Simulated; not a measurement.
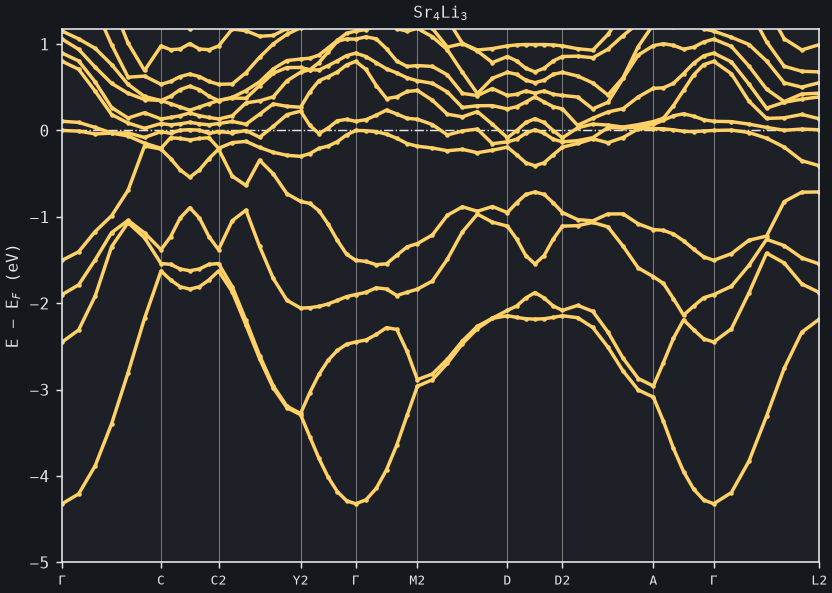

(Drawn from a calculation with the program.)

Band structure. Energies are counted from the Fermi level. The path runs straight from each named point to the next. The path has few k points, so lines between them are rough.

Input of the run:

```
crystal:
  lattice:
    - [0.0, 3.844397, 0.0]
    - [6.385647, 0.0, 0.0]
    - [-3.027373, 1.922199, -6.318437]
  atoms:
    - { symbol: Li, position: [0.0, 0.0, 0.0] }
    - { symbol: Li, position: [0.263, 0.725, 0.474] }
    - { symbol: Li, position: [0.737, 0.275, 0.526] }
    - { symbol: Sr, position: [0.3635, 0.9915, 0.273] }
    - { symbol: Sr, position: [0.6365, 0.0085, 0.727] }
    - { symbol: Sr, position: [0.876, 0.444, 0.248] }
    - { symbol: Sr, position: [0.124, 0.556, 0.752] }
  symmetry: { tolerance: 0.0003 }
kpoints:
  mp_grid: { grid: [7, 4, 7], shift: [0, 0, 0] }
  band_path:
    path:
      - [0.0, 0.0, 0.0]
      - [0.54627508, 0.0, 0.27313754]
      - [0.45372492, 0.0, 0.72686246]
      - [0.0, 0.0, 0.5]
      - [0.0, 0.0, 0.0]
      - [0.0, -0.5, 0.5]
      - [0.49760205, -0.5, 0.74880102]
      - [0.50239795, -0.5, 0.25119898]
      - [0.0, -0.5, 0.0]
      - [0.0, 0.0, 0.0]
      - [0.5, -0.5, 0.5]
    npoints: 6
magnetization:
  spin_polarized: false
scf:
  occupations: { method: fermi_dirac }
  lower_state_search: "off"
  max_iter: 200
hamiltonian:
  pseudopotentials: { kind: paw }
  xc: pbe
basis:
  ecutwfc: 420
  fft_grid_basis: typed
output:
  forces: true
  stress: true
  eigenvalues: true
  bader: true
  populations: true
  elf: true
  write_potential: true
  volumetric_format: npy
  dos:
    e_range: [-12, 8]
    de: 0.05
    projected: { site_lists: { Li: [Li], Sr: [Sr] } }
checkpoint:
  read: saved_state
```

**Metal, semiconductor or insulator?**

A metal: bands cross the Fermi level along this path.

The structure was built from a prototype or by substitution, so it need not be a known phase. The atoms aren't at rest in this cell (largest force 2.4 eV/Å), so the relaxed material can differ. The cell is at 23 GPa in this functional.

Time and hardware: the run behind this (7 atoms in its input) took 2.1 min (wall time) on one thread (processor not recorded). The program was a development build.
